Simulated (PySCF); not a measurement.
## ZrSCl2: frequency calculation

ZrSCl2, computed with RKS-based B3LYP, Zr def2-SVP with ECP28, S def2-SVP, Cl def2-SVP; non-relativistic Hamiltonian with a scalar-relativistic core potential; density fitting (PySCF 2.14.0).

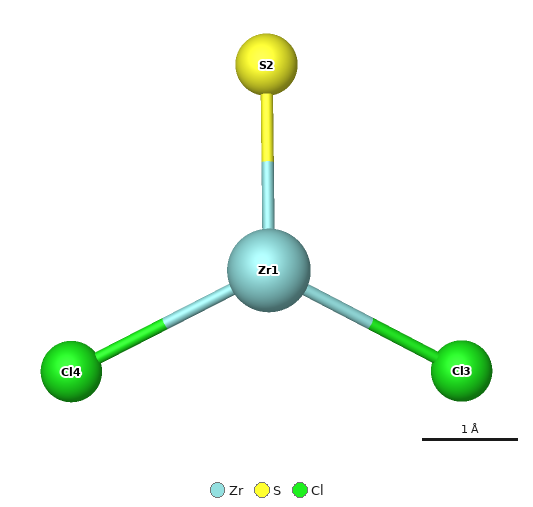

The structure as given in the input (ball-and-stick view, seen at a tilt; atoms are numbered from 1 in the order of the input). Sticks mark near contacts.

## Summary

```csv
quantity,value
outcome,converged
total energy,−1365.480506 hartree
HOMO,−7.24 eV
LUMO,−3.97 eV
zero-point energy,0.003696 hartree
dipole moment,3.48 D
"wavenumbers, lowest and highest",54 and 545 cm⁻¹
hardware,"2 threads of Intel Xeon (Sapphire Rapids), 64 GiB of memory available, shared host"
wall time,68 s (CPU time 2.1 min)
peak memory,1 GiB
```

## Input
```python
from pyscf import gto, scf, dft
mol = gto.M(atom='''
Zr    -0.029337    -0.264118    -0.018168
S     -1.859849     0.218720    -1.151790
Cl    -0.197807     0.213137     2.296961
Cl     1.968191     0.213137    -1.200577''',
    basis={'Zr': 'def2-SVP', 'S': 'def2-SVP', 'Cl': 'def2-SVP'},
    ecp={'Zr': 'def2-SVP'},
    charge=0, spin=0)
mf = dft.RKS(mol, xc='B3LYP')
mf.grids.atom_grid = (75, 302)
aux = {'Zr': 'def2-universal-JKFIT', 'S': 'def2-universal-JKFIT', 'Cl': 'def2-universal-JKFIT'}
mf = mf.density_fit(auxbasis=aux)
mf.conv_tol = 1e-09
mf.diis_space = 10
mf.max_cycle = 60
mf.verbose = 4
mf.kernel()
```

The script is an equivalent of the set-up of the self-consistent field. The run itself was carried out by a driver, which started from the orbitals of the step before it where there was one and computed the further properties.

Launched with:
```bash
OMP_NUM_THREADS=2 python axn.py task.json out
```

## Output
```
init E= -1365.48050599419
  HOMO = -0.266123184861854  LUMO = -0.145873526455404  gap/eV = 3.27216
cycle= 1 E= -1365.48050599419  delta_E= -1.14e-12  |g|= 1.98e-06  |ddm|= 3.37e-06
  HOMO = -0.266122770888618  LUMO = -0.145873902761899  gap/eV = 3.27214
Extra cycle  E= -1365.48050599417  delta_E= 1.41e-11  |g|= 6.3e-06  |ddm|= 9.36e-06
converged SCF energy = -1365.48050599417
```

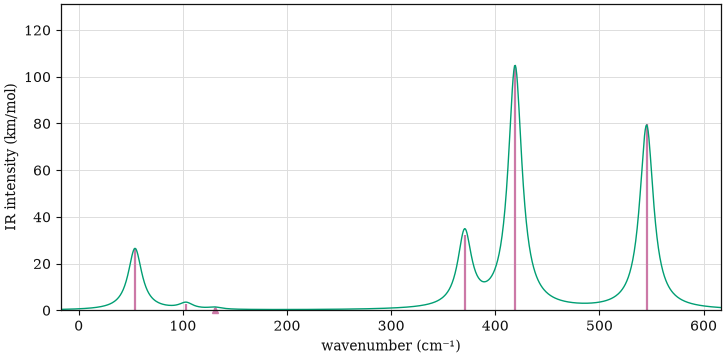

Harmonic infrared spectrum, unscaled: sticks (degenerate modes added up, dark ones marked on the axis) with a Lorentzian envelope of 16 cm⁻¹ full width, scaled to the tallest stick. 6 modes from 54 to 545 cm⁻¹, none imaginary. The strongest line is at 419 cm⁻¹ (105 km/mol). All modes, in cm⁻¹ (km/mol): 54 (27), 103 (2.7), 131 (0.8), 371 (32), 419 (105), 545 (80).

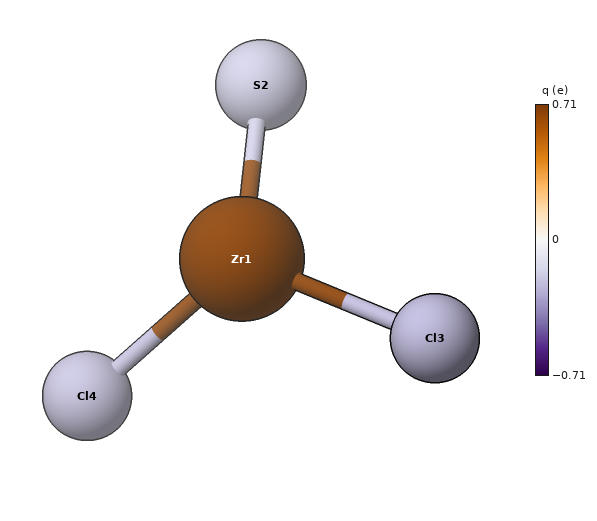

Mulliken charges, as the colour of each atom (ball-and-stick view, seen at a tilt; atoms are numbered from 1 in the order of the input). By element: Zr +0.68, S −0.20 and Cl −0.24 e.
